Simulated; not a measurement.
# Unfolded bands of graphene with Cu

Graphene with one atom replaced by Cu in a cell of 8 atoms. The left panel holds the bands of the unchanged small cell, the right one the changed cell's states, each weighed by how much of the small cell's wave vector k it holds. For this picture levels are drawn 200 meV wide (full width at half height); dark means much weight. Lines join levels by number, so crossings can look like narrow gaps. Computed with PBE (a plane-wave cutoff of 420 eV and 12 × 12 × 1 k-points). Zero is the Fermi level.

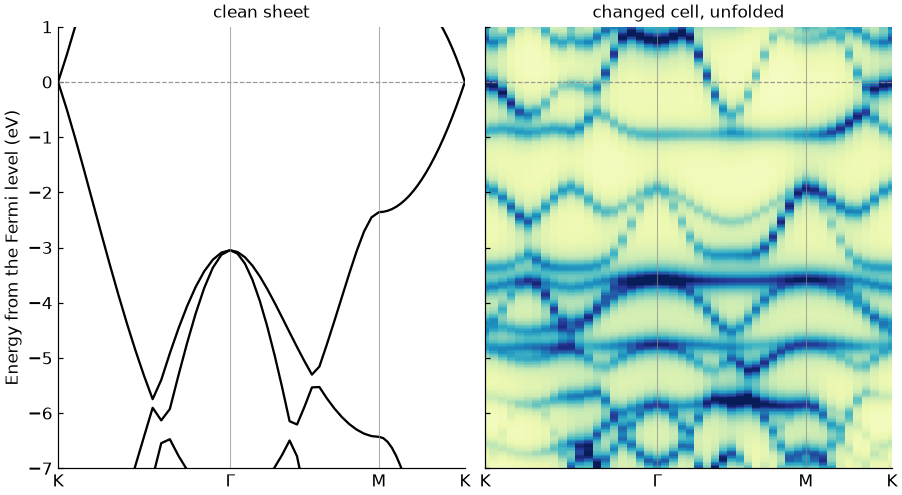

Of the filled weight down to −5.0 eV, under 1 % lies in levels that hold at least 0.8 of a state, those at one energy counted together, and 92 % in fragments under 0.5. So the Cu atom mixes the small cell's wave vectors strongly. The unchanged cell's bands are hard to find again: whatever shift they are given as a whole, no more than 13 % of the filled weight down to −6 eV lies within 0.12 eV of one of them. Levels that the Cu atom brings along count in that weight. One arrangement in one small supercell stands for many here, so single split levels mean little. Spin–orbit coupling is left out.

Measured cost of the runs behind these results (cutoff 420 eV), all on 4 threads of Arm Neoverse V1, shared host:

| run | level | formula | atoms | k-mesh | wall time |
| --- | --- | --- | --- | --- | --- |
| SCF, fields at the nuclei, bands and DOS | PBE | C | 2 | 30×30×1 | 2.3 s |
| SCF, states at listed k-points, fields at the nuclei and DOS | PBE, spin-polarised | CuC7 | 8 | 12×12×1 | 1.9 min |
